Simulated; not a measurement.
## Single-point calculation of CsTi$_{2}$

- system: CsTi$_{2}$ (Fd-3m, 6 atoms in the cell)
- method: DFT, PBE, plane waves, PAW

The structure was made by swapping elements on the sites of another compound; it need not be a known phase. The run did not end well. Figures and captions count atoms from 1; the log counts them from 0 in places.

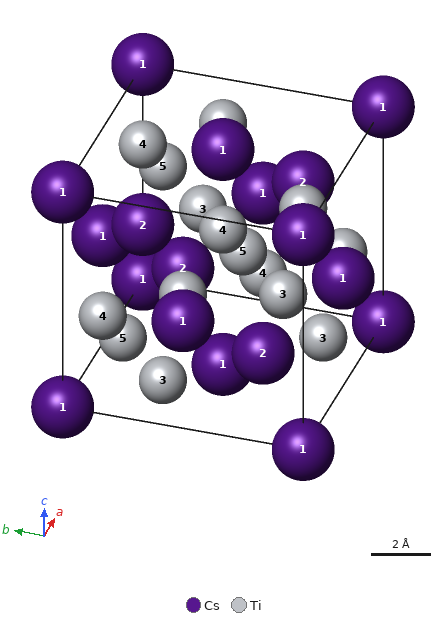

*The structure (spheres-only view of the cell 4 times as large as that of the calculation, set on its symmetry axes, seen at an oblique angle; atoms are numbered from 1 in the order of the input).*

Input file:
```yaml
crystal:
  lattice:
    - [0.0, 4.3617102196, 4.3617102196]
    - [4.3617102196, 0.0, 4.3617102196]
    - [4.3617102196, 4.3617102196, 0.0]
  atoms:
    - { symbol: Cs, position: [0.0, 0.0, 0.0] }
    - { symbol: Cs, position: [0.25, 0.25, 0.25] }
    - { symbol: Ti, position: [0.625, 0.625, 0.625] }
    - { symbol: Ti, position: [0.125, 0.625, 0.625] }
    - { symbol: Ti, position: [0.625, 0.625, 0.125] }
    - { symbol: Ti, position: [0.625, 0.125, 0.625] }
basis:
  ecutwfc: 420
kpoints:
  mp_grid: { grid: [8, 7, 9] }
hamiltonian:
  xc: pbe
scf:
  occupations: { method: gaussian, width: 0.1 }
  max_iter: 60
output:
  forces: true
  eigenvalues: true
  stress: true
```

Run on 1 thread of Intel Xeon (Sapphire Rapids), 64 GiB of memory available, shared host.

Command:
```bash
dft run input.yaml --threads 1 --pin off --max-ram 2560MiB --backend cpu --events-out ev --progress --plain --runs-dir out
```

The program's output:
```
Warning: crystal.symmetry: narrowed to the stabiliser of the k-point mesh — unitary ops 48 → 2; excluded 46 operations that carry a point of the 8×7×9 mesh (shift [0, 0, 0]) off the mesh (the run samples exactly the mesh kpoints.mp_grid names, as under crystal.symmetry.detect: false, and its converged state has the mesh's symmetry, not the crystal's; ε∞, the Born charges and the force constants of a linear response (`dielectric:` by the response, `phonons.method: dfpt`) are averaged over those of the crystal's operations that the state keeps within a tolerance, where `mesh_tensors`, `unaveraged_element` or `gamma_mean_max_change_ev_ang2` stands beside them; a row that `dielectric.field_direction` solves alone is averaged likewise, with nothing beside; a Γ-centred mesh of equal divisions is mapped onto itself by every operation and keeps the whole group, as does a half-shifted one under kpoints.further_shifts: images)
Engine: dft, x86_64-unknown-linux-gnu
Pseudopotentials: kind: paw
Pseudopotential: Cs, paw, valence charge 9, recommended cutoff 420 eV (normal), Cs.paw
Pseudopotential: Ti, paw, valence charge 12, recommended cutoff 420 eV (normal), Ti.paw
Functional definition: PBE
  parameter kappa = 0.804
  parameter beta = 0.06672455060314922
  exchange = pbe_x(kappa = kappa, mu = beta*pi^2/3)
  correlation = pbe_c(beta = beta)
Crystal: 6 atoms, lattice volume = 165.959 Å³
Basis set: ecut = 420 eV, 3287 PW (Γ), exchange–correlation on 90×90×90 points (8 copies of the dense FFT grid, shifted against one another)
Bands: 40, of which v1, the nominal top of the filled ones, is band 33 counted from 1 (32 counted from 0)
Symmetry: 2 space group operations
k-points: 253 of 504
Non-local potential: Cs, projectors of the file, l = 0: 3, l = 1: 2, l = 2: 2, l = 3: 2
Non-local potential: Ti, projectors of the file, l = 0: 3, l = 1: 2, l = 2: 3, l = 3: 1
PAW form: soft (Blöchl's): semilocal exchange-correlation on the pseudo side does not see the compensation charge
PAW one-centre angular grid: Cs, 194 points (default); XC on 64 Gauss nodes
PAW one-centre angular grid: Ti, 590 points (default); XC on 64 Gauss nodes
Initial density: superposition of atomic densities (neutral atoms: chi_scale 0, normalization atom), corrected by the library's trained network
Initial wavefunctions: pseudopotential atomic-orbital guess
Functional: x = pbe(κ = 0.804, μ = 0.2195149727645171), c = pbe(β = 0.06672455060314922)
SCF iter   1: F=—  HF=-21331.652297 eV  |F-HF|=—  |Δ(HF+E_count)|=         —  Δρ=1.24e-2  dr2=3.39e-1  ethr=1.77e-3  ⟨swp⟩=7.5  Hψ=46983  notcnv=0
preconditioner: auto → Kerker (q_TF=auto, 2.340 Å⁻¹)  [metal: Δε(μ)=0.001 eV  Ē_g=4.679 eV  σ=0.100 eV  W_gap=0.01  n_scr=26 (ndim 8)  ℏωp=15.8 eV  f_vac=0.000  D(μ)=18.73/eV (n_scr^D=258)]
SCF iter   2: F=—  HF=-21331.618076 eV  |F-HF|=—  |Δ(HF+E_count)|=   3.42e-2  Δρ=5.01e-3  dr2=5.21e-2  ethr=5.14e-4  ⟨swp⟩=2.6  Hψ=15842  notcnv=0  defer=32
SCF iter   3: F=—  HF=-21331.612760 eV  |F-HF|=—  |Δ(HF+E_count)|=   5.32e-3  Δρ=1.75e-3  dr2=6.92e-3  ethr=7.89e-5  ⟨swp⟩=2.0  Hψ=11888  notcnv=0  defer=32
SCF iter   4: F=—  HF=-21331.612371 eV  |F-HF|=—  |Δ(HF+E_count)|=   3.89e-4  Δρ=4.42e-4  dr2=4.15e-4  ethr=1.05e-5  ⟨swp⟩=2.0  Hψ=12296  notcnv=0  defer=32
SCF iter   5: F=—  HF=-21331.612390 eV  |F-HF|=—  |Δ(HF+E_count)|=   1.86e-5  Δρ=1.72e-4  dr2=5.43e-5  ethr=6.29e-7  ⟨swp⟩=2.3  Hψ=14438  notcnv=0  defer=32
SCF iter   6: F=—  HF=-21331.612461 eV  |F-HF|=—  |Δ(HF+E_count)|=   7.14e-5  Δρ=5.03e-5  dr2=5.62e-6  ethr=8.22e-8  ⟨swp⟩=2.0  Hψ=13969  notcnv=0  defer=32
```

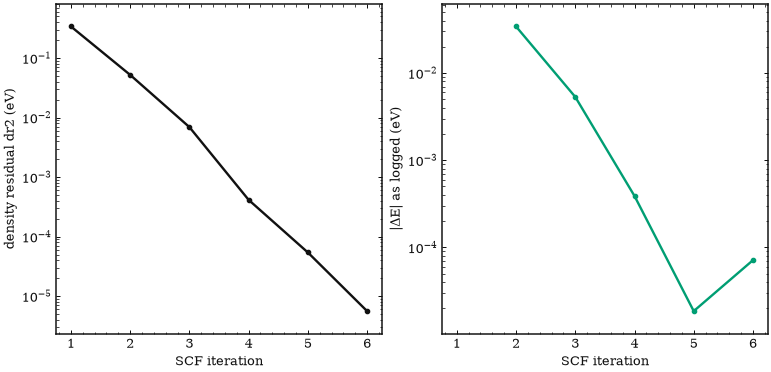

*Convergence of the self-consistent field: density residual dr2 and size of the energy change against the SCF iteration.*

The run ended after 6 iterations.

Outcome:

```json
{"quantity": "outcome", "value": "stopped at the time limit"}
{"quantity": "space group (tolerance 0.01 Å)", "value": "Fd-3m (227)"}
{"quantity": "wall time", "value": "45 s"}
{"quantity": "peak memory", "value": "1.3 GiB"}
```

What went wrong:

This input holds a deliberate fault: a mesh that breaks the symmetry (`kpoints.mp_grid.grid`). The mesh lacks the symmetry of the lattice, so spurious forces and shear stress can appear. The run was cut off by its time limit, so the output is incomplete. The program warns: the k-point mesh lowers the symmetry that the run can use.
